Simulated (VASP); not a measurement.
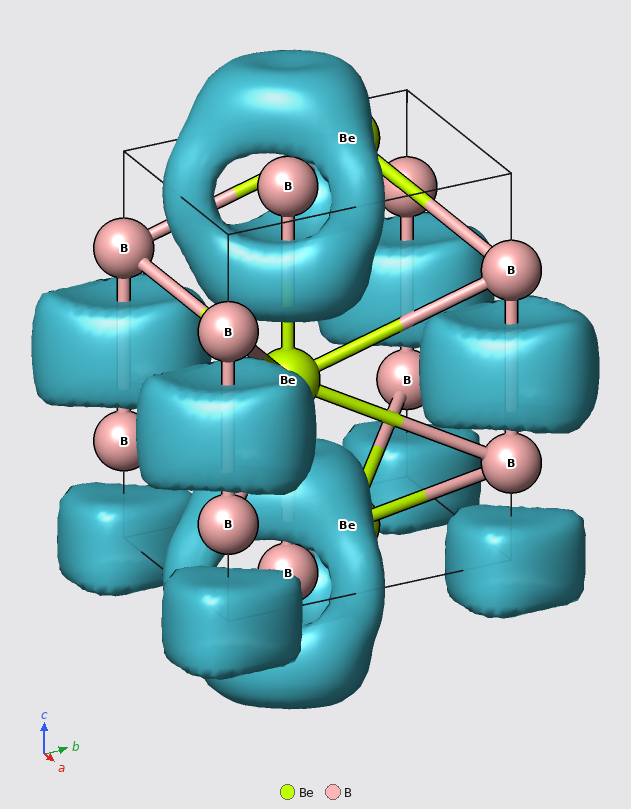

Figure 1: Be$_{2}$B$_{3}$. Isosurface of the ELF at 0.65 (cyan), seen slightly off an axis. Core shells and regions of very low density are left out. Sticks mark near contacts.

Space group P-6m2; a cell that goes back to a database of computed crystals (as listed there, or changed since), not necessarily the ambient phase; a generated structure, not necessarily the stable one.

Computed with VASP 6.6.1, Kohn-Sham DFT of a periodic cell, PBE, VASP PAW PBE potentials, recommended.

Core electrons are frozen (PAW), and the valence fields are smoothed inside the atomic spheres.

### Identify the bonds, lone pairs and shells in this picture.

At this value the surface marks out two regions between bonded B–B atoms (shared pairs) and one region wrapped around B (its valence shell), counted in one cell of 5 atoms. Any copies at cell faces, edges or corners count once.

Values along some short contacts:
B–B (1.74 Å): the ELF peaks at about 0.90 between the atoms. Be–B (1.75 Å): the ELF peaks at about 0.90 between the atoms.

Time and hardware: the PBE single point behind this (5 atoms in its input) needed 25 s of wall time on one MPI rank of Intel Xeon 6975P-C (Granite Rapids). Launch command: `mpirun -np 1 vasp_std > vasp.out`. The host was shared with other jobs, which can slow a run.
